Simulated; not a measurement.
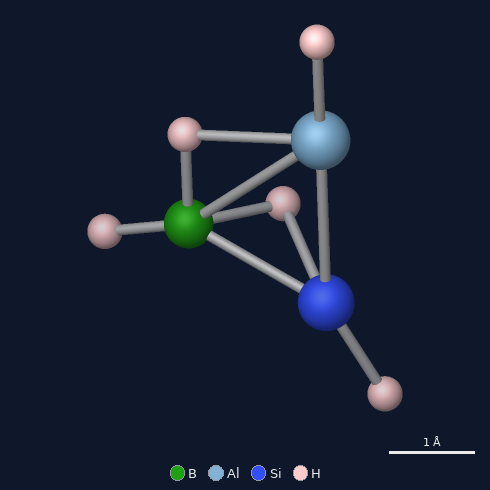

Ball-and-stick drawing of a structure.

The species has charge +1 and is a spin singlet. The geometry was computed by an optimisation with PBE0-D4/def2-TZVP. No frequency run is at hand to confirm it as a minimum.

> Which formula does it have?

AlBH₅Si⁺, 8 atoms: 1 aluminium, 1 boron, 5 hydrogen and 1 silicon.

> What is the point group of this geometry?

C1.

The PBE0-D4/def2-TZVP run behind this (8 atoms in its input) took 26 s (wall time) on 2 threads of Arm Neoverse V1. The host was shared, so the time is rough. The program was a development build.
